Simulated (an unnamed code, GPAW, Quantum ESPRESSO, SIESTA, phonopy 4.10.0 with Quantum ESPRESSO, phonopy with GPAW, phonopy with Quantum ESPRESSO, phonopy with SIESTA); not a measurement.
**KZn (Pm-3m): frozen phonons in the unit cell**

Aim: the zone-centre modes of KZn (Pm-3m) from the forces on displaced atoms, in more than one program.

Method: DFT PBE, scalar-relativistic, plane waves, JTH PAW pseudopotentials (first level), in Quantum ESPRESSO 7.5.

The structure was built from a prototype and need not be the compound's stable phase.

## Step 1: The structure

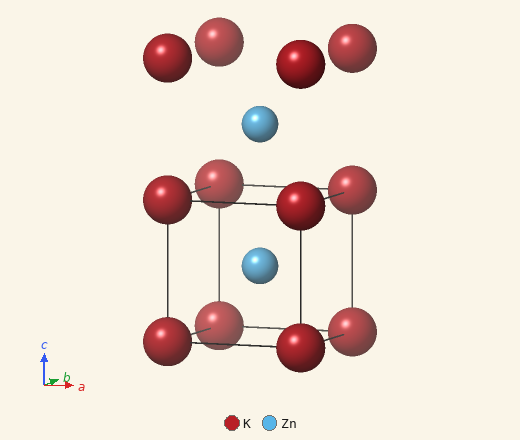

Start, viewed slightly off an axis; potassium red, zinc blue. 1×1×2 cells are drawn. Some periodic images of atoms are drawn too.

## Step 2: A probe with smearing

A cheap run with smearing and empty bands tells whether the crystal has a gap, which sets the smearing width and the k meshes later on.

This step: DFT PBE, scalar-relativistic, plane waves, PAW; PAW set soft_1 (unnamed code).

Input file input.yaml:

```yaml
crystal:
  lattice:
    - [4.35593061, 0.0, 0.0]
    - [0.0, 4.35593061, 0.0]
    - [0.0, 0.0, 4.35593061]
  atoms:
    - { symbol: K, position: [0.0, 0.0, 0.0] }
    - { symbol: Zn, position: [0.5, 0.5, 0.5] }
kpoints:
  mp_grid: { grid: [4, 4, 4] }
hamiltonian:
  xc: pbe
  pseudopotentials: { kind: paw, paw: { folder: soft_1 } }
scf:
  occupations: { method: gaussian, width: 0.1 }
output:
  forces: true
  stress: true
  eigenvalues: true
```

On the command line:

```sh
$ dft run input.yaml --threads 4 --pin off --max-ram 9216MiB --backend cpu --events-out ev --progress --plain --runs-dir out
```

Numbers of over 12 decimals in the logs are rounded to 6 here.

The log of the run:

```text
Engine: dft, aarch64-unknown-linux-gnu
Pseudopotentials: kind: paw
Pseudopotential: K, paw, valence charge 9, recommended cutoff 420 eV (normal), soft_1/K.paw
Pseudopotential: Zn, paw, valence charge 12, recommended cutoff 420 eV (normal), soft_1/Zn.paw
Functional definition: PBE
  parameter kappa = 0.804
  parameter beta = 0.066725
  exchange = pbe_x(kappa = kappa, mu = beta*pi^2/3)
  correlation = pbe_c(beta = beta)
Crystal: 2 atoms, lattice volume = 82.650 Å³
Basis set: ecut = 420 eV, 1575 PW (Γ), exchange–correlation on 60×60×60 points (8 copies of the dense FFT grid, shifted against one another)
Bands: 15, of which v1, the nominal top of the filled ones, is band 11 counted from 1 (10 counted from 0)
Symmetry: 48 space group operations
Space group: Pm-3m (ITA 221), of the structure as read, at distance tolerance 4.4e-5 Å
k-points: 10 of 64
Non-local potential: K, projectors of the file, l = 0: 3, l = 1: 2, l = 2: 2
[...]
E_aug_tail   = -0.000250  (compensation charges beyond the density's cutoff)
  E_ewald      = -1341.492644
  E_smearing   = -0.011051  (= −TS)
  E_closure    = 0.000000  (closes the sum)
  Σ components = -4856.433375   (vs F -4856.433375, Δ=0.00e0)
--- Forces (eV/Å), atoms counted from 1 ---
  atom   1  K     -0.00000000     0.00000000     0.00000000
  atom   2  Zn     0.00000000     0.00000000     0.00000000
  max |Σ_I F_I| component: 6.57e-30 eV/Å
--- Stress (GPa, compression-positive) ---
       -1.001015      -0.000000       0.000000
       -0.000000      -1.001015       0.000000
        0.000000      -0.000000      -1.001015
  P = ⅓ Tr σ = -1.0010 GPa (-10.010 kbar)
--- Band table (eV; the first three rows and the last of 10) ---
  k-point 0: bands = [... 7 lower, -3.7861, -3.7861, -1.4315, 6.4582, 6.4582, 6.6142, 6.6142, 6.6142]
  k-point 1: bands = [... 7 lower, -3.7909, -3.7852, -0.9944, 3.7717, 6.5579, 6.5579, 6.7897, 7.7251]
  k-point 2: bands = [... 7 lower, -3.7852, -3.7843, -0.2943, 2.1805, 6.4861, 6.4861, 7.2927, 9.1214]
  k-point 9: bands = [... 7 lower, -3.7602, -3.7602, 1.2743, 3.8309, 3.8309, 3.8309, 7.4304, 7.4304]
[key lines of the parts left out:]
SCF converged after 9 iterations
Free energy (F): -4856.433375 eV
Fermi energy:    3.633152 eV
```

Elapsed: 0.37 s, on 4 threads of Arm Neoverse V2, shared host; peak memory 0.31 GiB.

Worked out from the results:

```
pressure          : -1.001 GPa
volume per atom   : 41.33 Å³
gap on the k-mesh : 0 eV
```

No gap opens on this mesh, so smearing is kept; the start stands at -1.0 GPa.

## Step 3: Relaxing the cell, Quantum ESPRESSO PBE

A level has its own equilibrium cell, which is sought here; levels that aren't relaxed below take the first one's cell. Plane waves with JTH PAW potentials: the basis doesn't move with the atoms and converges with the cutoff.

This step: DFT PBE, scalar-relativistic, plane waves, JTH PAW pseudopotentials (Quantum ESPRESSO 7.5).

Input file relax.py:

```python
import os
import numpy as np
from ase.io import read, write
from ase.calculators.espresso import Espresso, EspressoProfile
from ase.constraints import FixSymmetry
from ase.optimize import BFGS
from ase.filters import FrechetCellFilter

def calculator(label):
    return Espresso(profile=EspressoProfile(command='mpirun -n 4 pw.x -nk 4', pseudo_dir=os.path.abspath('pseudo')), directory=label,
                    pseudopotentials={'K': 'K.upf', 'Zn': 'Zn.upf'}, kpts=(10, 10, 10),
                    input_data=dict(ecutwfc=68.0, ecutrho=340.0, occupations='smearing', smearing='fd', degauss=0.00735, conv_thr=1e-10,
                                    mixing_beta=0.7, electron_maxstep=200, tprnfor=True, tstress=True))

atoms = read('POSCAR')
atoms.set_constraint(FixSymmetry(atoms, symprec=1e-3))
atoms.calc = calculator('relax')
opt = BFGS(FrechetCellFilter(atoms), trajectory='relax.traj')
if not opt.run(fmax=0.002, steps=80):
    raise RuntimeError('relaxation not converged')
print('cell', atoms.cell.cellpar().round(4), 'volume per atom', round(atoms.get_volume() / len(atoms), 4))
```

Input file POSCAR:

```
K  Zn
 1.0000000000000000
     4.3559306099999997    0.0000000000000000    0.0000000000000000
     0.0000000000000000    4.3559306099999997    0.0000000000000000
     0.0000000000000000    0.0000000000000000    4.3559306099999997
 K   Zn 
   1   1
Direct
  0.0000000000000000  0.0000000000000000  0.0000000000000000
  0.5000000000000000  0.5000000000000000  0.5000000000000000
```

On the command line:

```sh
$ python relax.py
```

The log of the run:

```text
[clock times left out]
Step          Energy          fmax
BFGS:    0    -4854.769360        0.192522
BFGS:    1    -4854.770887        0.192070
BFGS:    2    -4854.693427        0.512889
BFGS:    3    -4854.789309        0.045267
BFGS:    4    -4854.789898        0.004447
BFGS:    5    -4854.789898        0.001093
cell [ 4.2054  4.2054  4.2054 90.     90.     90.    ] volume per atom 37.1876
```

Step by step:

```
step  energy less that of the first step (eV)  volume (Å³)
   1                                   0.0000        82.65
   2                                  -0.0015        82.31
   3                                   0.0759        60.98
   4                                  -0.0199        75.85
   5                                  -0.0205        74.52
   6                                  -0.0205        74.38
```

```
conventional cell, symmetrised  before  after   change
                         a (Å)   4.356  4.205   -3.5 %
                         b (Å)   4.356  4.205   -3.5 %
                         c (Å)   4.356  4.205   -3.5 %
              volume (Å³/atom)   41.33  37.19  -10.0 %
```

The relaxed structure:

```
K Zn
1.0
     4.20542    0.00000    0.00000
     0.00000    4.20542    0.00000
     0.00000    0.00000    4.20542
K Zn
1 1
Direct
  0.00000 0.00000 0.00000
  0.50000 0.50000 0.50000
```

Worked out from the results:

| Quantity | Value |
| --- | --- |
| volume per atom | 37.19 Å³ |

The cutoff is raised for this step, since the stress converges more slowly than the forces and a low one would shrink the cell.

## Step 4: Forces on displaced atoms, Quantum ESPRESSO PBE (own cell)

At the zone centre all cells move alike, so single atoms of the unit cell are moved, by 0.02 Å along the few directions that symmetry leaves unlike.

Input file forces.py:

```python
import os
import numpy as np
from ase.io import read, write
from ase.calculators.espresso import Espresso, EspressoProfile
from glob import glob

def calculator(label):
    return Espresso(profile=EspressoProfile(command='mpirun -n 4 pw.x -nk 4', pseudo_dir=os.path.abspath('pseudo')), directory=label,
                    pseudopotentials={'K': 'K.upf', 'Zn': 'Zn.upf'}, kpts=(10, 10, 10),
                    input_data=dict(ecutwfc=50.0, ecutrho=250.0, occupations='smearing', smearing='fd', degauss=0.00735, conv_thr=1e-10,
                                    mixing_beta=0.7, electron_maxstep=200, tprnfor=True, tstress=False))

forces = []
for name in sorted(glob('POSCAR-*')):
    atoms = read(name, format='vasp')
    atoms.calc = calculator(name.replace('POSCAR', 'disp'))
    forces.append(atoms.get_forces())
    print(name, 'energy', round(atoms.get_potential_energy(), 6), 'eV  largest force', round(float(abs(forces[-1]).max()), 5), 'eV/A', flush=True)
np.save('forces.npy', np.array(forces))
```

Input file POSCAR:

```
K  Zn
 1.0000000000000000
     4.2054202999999983    0.0000000000000000    0.0000000000000000
     0.0000000000000000    4.2054202999999983    0.0000000000000000
     0.0000000000000000    0.0000000000000000    4.2054202999999983
 K   Zn 
   1   1
Direct
  0.0000000000000000  0.0000000000000000  0.0000000000000000
  0.5000000000000000  0.5000000000000000  0.5000000000000000
```

Input file displace.py:

```python
import phonopy
from phonopy.interface.calculator import read_crystal_structure, write_supercells_with_displacements

cell, info = read_crystal_structure('POSCAR', interface_mode='vasp')
ph = phonopy.Phonopy(cell, supercell_matrix=[1, 1, 1], primitive_matrix='P')
ph.generate_displacements(distance=0.02)
write_supercells_with_displacements('vasp', ph.supercell, ph.supercells_with_displacements)
ph.save('phonopy_disp.yaml')
print(len(ph.supercells_with_displacements), 'displaced supercells of', len(ph.supercell), 'atoms')
```

On the command line:

```sh
$ python displace.py
$ python forces.py
```

The log of the run:

```text
POSCAR-001 energy -4854.788822 eV  largest force 0.01562 eV/A
POSCAR-002 energy -4854.788879 eV  largest force 0.01307 eV/A
```

The largest force components lie between 0.013 and 0.016 eV/Å. The forces are taken at 50 Ry, well under the cutoff of the relaxation, so they carry a larger basis error.

## Step 5: From forces to phonons, Quantum ESPRESSO PBE (own cell)

Forces over shifts give the constants, symmetry fills in the rest, and the drift of the forces is removed so that the acoustic modes vanish at Γ.

Input file phonons.py:

```python
import numpy as np
import phonopy

ph = phonopy.load('phonopy_disp.yaml', produce_fc=False, is_nac=False)
f = np.load('forces.npy')
ph.forces = f - f.mean(axis=1, keepdims=True)
ph.produce_force_constants()
ph.symmetrize_force_constants()
ph.run_qpoints([[0, 0, 0]])
print('THz', np.round(ph.qpoints.frequencies[0], 3))
ph.set_irreps([0, 0, 0], degeneracy_tolerance=0.05)
ph.show_irreps()
```

On the command line:

```sh
$ python phonons.py
```

The log of the run:

```text
THz [-0.     0.     0.     2.677  2.677  2.677]

-------------------------------
  Irreducible representations
-------------------------------
q-point: [0. 0. 0.]
Point group: m-3m
Point group at q-point: m-3m

Original rotation matrices:

     1         2         3         4         5         6
 --------  --------  --------  --------  --------  --------
  1  0  0  -1  0  0   0 -1  0   0  1  0  -1  0  0   1  0  0
  0  1  0   0 -1  0   1  0  0  -1  0  0   0 -1  0   0  1  0
  0  0  1   0  0 -1   0  0  1   0  0 -1   0  0  1   0  0 -1

     7         8         9        10        11        12
 --------  --------  --------  --------  --------  --------
  0  1  0   0 -1  0   1  0  0  -1  0  0   0 -1  0   0  1  0
 -1  0  0   1  0  0   0 -1  0   0  1  0  -1  0  0   1  0  0
  0  0  1   0  0 -1   0  0 -1   0  0  1   0  0 -1   0  0  1

    13        14        15        16        17        18
 --------  --------  --------  --------  --------  --------
 -1  0  0   1  0  0   0  1  0   0 -1  0   0  0  1   0  0 -1
  0  1  0   0 -1  0   1  0  0  -1  0  0   1  0  0  -1  0  0
  0  0 -1   0  0  1   0  0 -1   0  0  1   0  1  0   0 -1  0

    19        20        21        22        23        24
 --------  --------  --------  --------  --------  --------
  0  0  1   0  0 -1   0  0  1   0  0 -1   0  0  1   0  0 -1
  0 -1  0   0  1  0  -1  0  0   1  0  0   0  1  0   0 -1  0
  1  0  0  -1  0  0   0 -1  0   0  1  0  -1  0  0   1  0  0

    25        26        27        28        29        30
 --------  --------  --------  --------  --------  --------
  0  0 -1   0  0  1   0  0 -1   0  0  1   0  0 -1   0  0  1
  1  0  0  -1  0  0   0 -1  0   0  1  0  -1  0  0   1  0  0
  0 -1  0   0  1  0  -1  0  0   1  0  0   0  1  0   0 -1  0

    31        32        33        34        35        36
 --------  --------  --------  --------  --------  --------
  0  0 -1   0  0  1   0  1  0   0 -1  0   1  0  0  -1  0  0
[...]
37        38        39        40        41        42
 --------  --------  --------  --------  --------  --------
[...]
43        44        45        46        47        48
 --------  --------  --------  --------  --------  --------
[...]
Transformation matrix:

 1.000  0.000  0.000
 0.000  1.000  0.000
 0.000  0.000  1.000

Rotation matrices after transformation matrix:

     E         i        C4        S4       C4^2       sgh
 --------  --------  --------  --------  --------  --------
[...]
C4        S4       C4^2       sgh       C2        sgd
 --------  --------  --------  --------  --------  --------
[...]
C4^2       sgh       C2        sgd       C3        S6
 --------  --------  --------  --------  --------  --------
[...]
C2        sgd       C3        S6        C4        S4
 --------  --------  --------  --------  --------  --------
[...]
C3        S6        C2        sgd       C3        S6
 --------  --------  --------  --------  --------  --------
[...]
C4        S4        C3        S6        C4        S4
 --------  --------  --------  --------  --------  --------
[...]
0  1  0   0 -1  0   0  0  1   0  0 -1   0  0  1   0  0 -1
  1  0  0  -1  0  0   1  0  0  -1  0  0   0 -1  0   0  1  0

    C3        S6        C2        sgd       C3        S6
 --------  --------  --------  --------  --------  --------
  0 -1  0   0  1  0  -1  0  0   1  0  0   0 -1  0   0  1  0
  0  0  1   0  0 -1   0  0  1   0  0 -1   0  0 -1   0  0  1
 -1  0  0   1  0  0   0  1  0   0 -1  0   1  0  0  -1  0  0

    C2        sgd       C3        S6        C4        S4
 --------  --------  --------  --------  --------  --------
 -1  0  0   1  0  0   0  1  0   0 -1  0   1  0  0  -1  0  0
  0  0 -1   0  0  1   0  0 -1   0  0  1   0  0 -1   0  0  1
  0 -1  0   0  1  0  -1  0  0   1  0  0   0  1  0   0 -1  0

Character table:

  1 (  -0.000): T1u
    ( 3,   0.0) ( 3, 180.0) ( 1,   0.0) ( 1, 180.0) ( 1, 180.0) ( 1,   0.0)
    ( 1,   0.0) ( 1, 180.0) ( 1, 180.0) ( 1,   0.0) ( 1, 180.0) ( 1,   0.0)
    ( 1, 180.0) ( 1,   0.0) ( 1, 180.0) ( 1,   0.0) ( 0,   0.0) ( 0,   0.0)
    ( 1, 180.0) ( 1,   0.0) ( 0,   0.0) ( 0,   0.0) ( 1,   0.0) ( 1, 180.0)
    ( 0,   0.0) ( 0,   0.0) ( 1, 180.0) ( 1,   0.0) ( 0,   0.0) ( 0,   0.0)
    ( 1,   0.0) ( 1, 180.0) ( 0,   0.0) ( 0,   0.0) ( 1,   0.0) ( 1, 180.0)
    ( 0,   0.0) ( 0,   0.0) ( 1, 180.0) ( 1,   0.0) ( 0,   0.0) ( 0,   0.0)
    ( 1, 180.0) ( 1,   0.0) ( 0,   0.0) ( 0,   0.0) ( 1,   0.0) ( 1, 180.0)

  4 (   2.677): T1u
    ( 3,   0.0) ( 3, 180.0) ( 1,   0.0) ( 1, 180.0) ( 1, 180.0) ( 1,   0.0)
    ( 1,   0.0) ( 1, 180.0) ( 1, 180.0) ( 1,   0.0) ( 1, 180.0) ( 1,   0.0)
    ( 1, 180.0) ( 1,   0.0) ( 1, 180.0) ( 1,   0.0) ( 0,   0.0) ( 0,   0.0)
    ( 1, 180.0) ( 1,   0.0) ( 0,   0.0) ( 0,   0.0) ( 1,   0.0) ( 1, 180.0)
    ( 0,   0.0) ( 0,   0.0) ( 1, 180.0) ( 1,   0.0) ( 0,   0.0) ( 0,   0.0)
    ( 1,   0.0) ( 1, 180.0) ( 0,   0.0) ( 0,   0.0) ( 1,   0.0) ( 1, 180.0)
    ( 0,   0.0) ( 0,   0.0) ( 1, 180.0) ( 1,   0.0) ( 0,   0.0) ( 0,   0.0)
    ( 1, 180.0) ( 1,   0.0) ( 0,   0.0) ( 0,   0.0) ( 1,   0.0) ( 1, 180.0)
```

Numbers from this step:

| Quantity | Value |
| --- | --- |
| highest optical zone-centre mode (no LO-TO term) | 89.29 cm⁻¹ |
| lowest optical zone-centre mode | 89.29 cm⁻¹ |

No LO-TO term; unit eigenvectors of the mass-weighted matrix. The modes at Γ (shares of kinetic energy by element, %):

```
mode  frequency (cm⁻¹)  symmetry  K %  Zn %
   1               0.0       T1u   37    63
   2               0.0       T1u   37    63
   3               0.0       T1u   37    63
   4              89.3       T1u   63    37
   5              89.3       T1u   63    37
   6              89.3       T1u   63    37
```

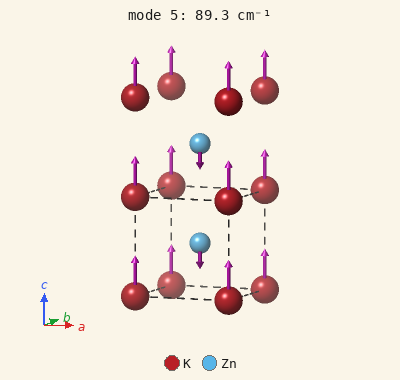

Displacement patterns of mode 5 at Γ; arrows are exaggerated. 1×1×2 cells are drawn. Some periodic images of atoms are drawn too.

The lowest optical mode at Γ lies at 89 cm⁻¹.

## Step 6: Relaxing the cell, GPAW PBE

A level has its own equilibrium cell, which is sought here; levels that aren't relaxed below take the first one's cell. Plane waves don't move with the atoms and converge with the cutoff; the PAW setups add fixed atomic parts.

This step: DFT PBE, scalar-relativistic, plane waves, GPAW PAW setups (GPAW 26.7.0).

Input file relax.py:

```python
import os
import numpy as np
from ase.io import read, write
from gpaw import GPAW, PW, FermiDirac
from ase.constraints import FixSymmetry
from ase.optimize import BFGS
from ase.filters import FrechetCellFilter

def calculator(label):
    return GPAW(mode=PW(650), xc='PBE', kpts={'size': (10, 10, 10), 'gamma': True}, occupations=FermiDirac(0.1),
                convergence={'forces': 1e-4, 'density': 1e-7}, maxiter=200, txt=label + '.txt')

atoms = read('POSCAR')
atoms.set_constraint(FixSymmetry(atoms, symprec=1e-3))
atoms.calc = calculator('relax')
opt = BFGS(FrechetCellFilter(atoms), trajectory='relax.traj')
if not opt.run(fmax=0.002, steps=80):
    raise RuntimeError('relaxation not converged')
print('cell', atoms.cell.cellpar().round(4), 'volume per atom', round(atoms.get_volume() / len(atoms), 4))
```

POSCAR is that of step 4.

On the command line:

```sh
$ mpirun -n 4 gpaw python relax.py
```

The log of the run:

```text
[clock times left out]
Step          Energy          fmax
BFGS:    0       -2.005918        0.006002
BFGS:    1       -2.005920        0.005737
BFGS:    2       -2.005931        0.000028
cell [ 4.2013  4.2013  4.2013 90.     90.     90.    ] volume per atom 37.0795
cell [ 4.2013  4.2013  4.2013 90.     90.     90.    ] volume per atom 37.0795
cell [ 4.2013  4.2013  4.2013 90.     90.     90.    ] volume per atom 37.0795
cell [ 4.2013  4.2013  4.2013 90.     90.     90.    ] volume per atom 37.0795
```

Little changed from the start: no atom moved by 0.005 Å and no cell edge by 0.1 %.

Numbers from this step:

```yaml
volume_per_atom: 37.08 Å³
```

Its volume is 0.3 % below that of the first level. The cutoff is raised for this step, since the stress converges more slowly than the forces and a low one would shrink the cell.

## Step 7: Displaced cells, GPAW PBE (own cell)

Input file forces.py:

```python
import os
import numpy as np
from ase.io import read, write
from gpaw import GPAW, PW, FermiDirac
from glob import glob
from ase.parallel import parprint, world

def calculator(label):
    return GPAW(mode=PW(600), xc='PBE', kpts={'size': (10, 10, 10), 'gamma': True}, occupations=FermiDirac(0.1),
                convergence={'forces': 1e-4, 'density': 1e-7}, maxiter=200, txt=label + '.txt')

forces = []
for name in sorted(glob('POSCAR-*')):
    atoms = read(name, format='vasp')
    atoms.calc = calculator(name.replace('POSCAR', 'disp'))
    forces.append(atoms.get_forces())
    parprint(name, 'energy', round(atoms.get_potential_energy(), 6), 'eV  largest force', round(float(abs(forces[-1]).max()), 5), 'eV/A', flush=True)
if world.rank == 0:
    np.save('forces.npy', np.array(forces))
```

Input file POSCAR:

```
K  Zn
 1.0000000000000000
     4.2013411000000014    0.0000000000000000    0.0000000000000000
     0.0000000000000000    4.2013411000000014    0.0000000000000000
     0.0000000000000000    0.0000000000000000    4.2013411000000014
 K   Zn 
   1   1
Direct
  0.0000000000000000  0.0000000000000000  0.0000000000000000
  0.5000000000000000  0.5000000000000000  0.5000000000000000
```

displace.py is that of step 4.

On the command line:

```sh
$ python displace.py
$ mpirun -n 4 gpaw python forces.py
```

The log of the run:

```text
POSCAR-001 energy -1.978113 eV  largest force 0.01561 eV/A
POSCAR-002 energy -1.978113 eV  largest force 0.0156 eV/A
```

Hardware: 4 MPI ranks.

Numbers from this step:

```yaml
net_force_left_over_by_displaced_cell: 3.00e-5, 1.00e-5 eV/Å
```

The largest force component is 0.016 eV/Å.

(Continued in part 2 of 3.)

[Host names and launcher messages were left out of these logs when they were recorded.]

[Logs are printed without paths, hosts, clocks, repeated set-up lines and the standing remarks that a program may print on its own settings, such as how far it seeks lower states.]

[Hosts, paths, dates, database ids (printed as entryN), source tags and the programs' standing remarks are cut or masked in the printed files.]
